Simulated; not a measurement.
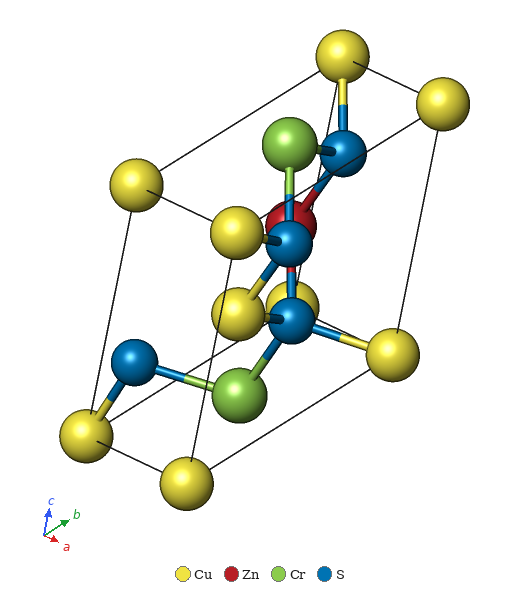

The image is a ball-and-stick drawing of a crystal, viewed slightly off an axis. The wireframe shows the simulation cell.

```xyz
8
Lattice="0.0000 5.2126 0.0000 5.2126 0.0000 0.0000 2.6063 2.6063 -5.2036" Properties=species:S:1:pos:R:3 pbc="T T T"
Cu    0.0000    0.0000    0.0000
Cu    2.6063    5.2126   -2.6018
Zn    5.2126    2.6063   -2.6018
Cr    5.2126    5.2126   -5.2036
S     6.5481    3.8751   -3.8693
S     1.2688    1.2708   -1.3343
S     3.8771    6.5502   -3.8693
S     3.9439    3.9418   -1.3343
```

Electronic-structure method: DFT, PAW plane waves, r2SCAN. Parameters: plane waves to 500 eV, a 4×4×4 grid in reciprocal space, Fermi-Dirac smearing of 0.042 eV, collinear spins. The state is ferromagnetic.

> What are the atomic charges by Bader's partition?

Zn +0.94 e; Cr +1.35 e; Cu +0.60 e; S -0.87 e.

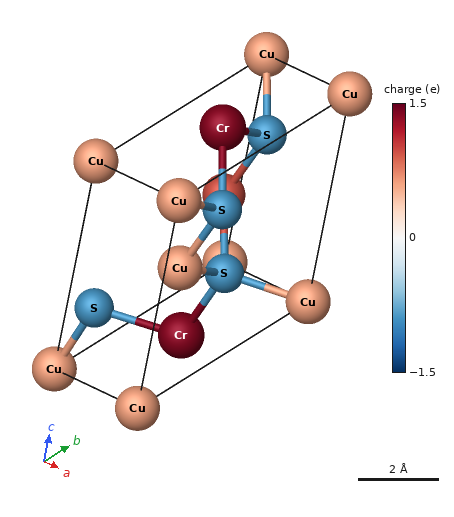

The atoms coloured by those charges.

The model is a generated cell, made by putting these elements into a known structure type (the compound may or may not exist in this form); its atoms and cell weren't optimised. It was run through an electronic-structure code as a DFT input.

At this level of theory the cell isn't at rest (force components up to 0.9 eV/Å), so its distances can differ from those at equilibrium, the more so the softer the solid, and its magnetic state may change on relaxation.

The run behind this (8 atoms in its input) took 4.2 min of wall time on one thread (processor not recorded). The program was a development build.
